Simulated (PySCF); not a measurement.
## Frequency calculation, with input and output: AlHS

The run: frequency calculation of AlHS. Method and program: RKS PBE0-D4/def2-TZVP, density fitting (PySCF 2.14.0).

The geometry comes from this level: PBE0-D4/def2-TZVP.

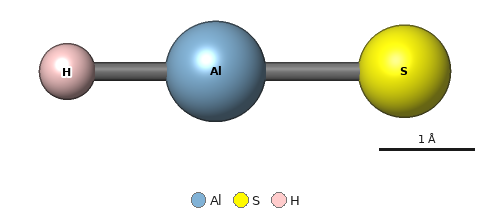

Fig. 1: The input geometry (ball-and-stick view, seen at an oblique angle). Sticks mark near contacts. Bond lengths as drawn: Al–H 1.57 Å and Al–S 2.00 Å.

**The input**
```python
import json, numpy as np
from pyscf import gto, scf, dft, mp, cc
EV, BOHR = 27.211386245988, 0.529177210903
mol = gto.M(atom="""
Al -1.421083 -0.215669 -0.370672
S -0.856606 -1.691457 -1.594173
H -1.865128 0.943352 0.589984
""", basis="def2-tzvp", charge=0, spin=0, max_memory=8670, verbose=0)
def mean_field(mol, dm=None):
    mf = dft.RKS(mol, xc="pbe0").density_fit()
    mf.conv_tol = 1e-9; mf.grids.level = 4
    mf.kernel(dm0=dm)
    if not mf.converged: mf = mf.newton().run(mf.mo_coeff, mf.mo_occ)
    assert mf.converged
    return mf
def d4(mol):
    from pyscf.dispersion.dftd4 import DFTD4Dispersion
    real = gto.M(atom=[(mol.atom_pure_symbol(i), mol.atom_coord(i)) for i in range(3)], unit='B', charge=mol.charge, spin=None, basis='def2-svp', verbose=0)
    r = DFTD4Dispersion(real, xc="pbe0", atm=True).get_dispersion(grad=True); return r["energy"], r["gradient"]
def energy_and_gradient(mol, dm=None):
    mf = mean_field(mol, dm); e, g = d4(mol)
    return mf, (mf.e_tot + e) * EV, (mf.nuc_grad_method().kernel()[:3] + g) * EV / BOHR
out = {}
from pyscf.hessian import thermo
mf = mean_field(mol); n = mol.natm; h = mf.Hessian().kernel(); x0 = mol.atom_coords()
for i in range(n):
    for a in range(3):
        g = []
        for s in (1, -1):
            x = x0.copy(); x[i, a] += s * 0.005; g.append(d4(mol.set_geom_(x, unit='B', inplace=False))[1])
        h[i, :, a, :] += (g[0] - g[1]) / 0.01
for i in range(n): h[i, i] -= h[i].sum(0)  # translational sum rule: the analytic Hessian lacks the grid's response
w = thermo.harmonic_analysis(mol, h, imaginary_freq=False)['freq_wavenumber']; r = w[w > 0] * 1.239842e-4; T = [298.15, 498.15, 698.15, 898.15]
print("Vibrations: " + " ".join(f"{a:.2f}" for a in w) + f" cm⁻¹, zero-point energy {r.sum() / 2:.6f} eV")
A = [r.sum() / 2 + 8.617333e-5 * t * np.log(1 - np.exp(-r / 8.617333e-5 / t)).sum() for t in T]
out.update(energy=(mf.e_tot + d4(mol)[0]) * EV, converged=True, hessian=(h.transpose(0, 2, 1, 3).reshape(3 * n, -1) * EV / BOHR**2).round(5).tolist(), temperatures=T, free_energy=A)
out['s2'] = mf.spin_square()[0]; out['nelec'] = mol.nelec
print(f"Total energy {out['energy']:.6f} eV, <S^2> {out['s2']:.4f}")
json.dump(out, open("out.json", "w"), default=float)
```

Machine: 4 threads of AMD EPYC, 149 GiB of memory available, shared host.

Run as:
```bash
OMP_NUM_THREADS=4 python run.py
```

**What the program printed**
```
Vibrations: 425.27 425.29 689.04 1990.65 cm⁻¹, zero-point energy 0.218848 eV
Total energy -17442.478832 eV, <S^2> 0.0000
```

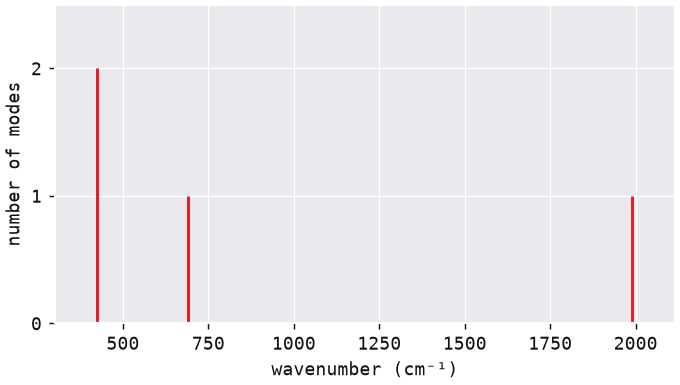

Fig. 2: Harmonic vibrational wavenumbers from the force constants; neighbouring modes closer than 7 cm⁻¹ are counted in one stick. 4 modes from 425 to 1991 cm⁻¹, none imaginary.

**Results in brief**

```tsv
quantity	value
outcome	converged
total energy	−17442.4788 eV
wall time	7.3 s (CPU time 25 s)
peak memory	1.1 GiB
```
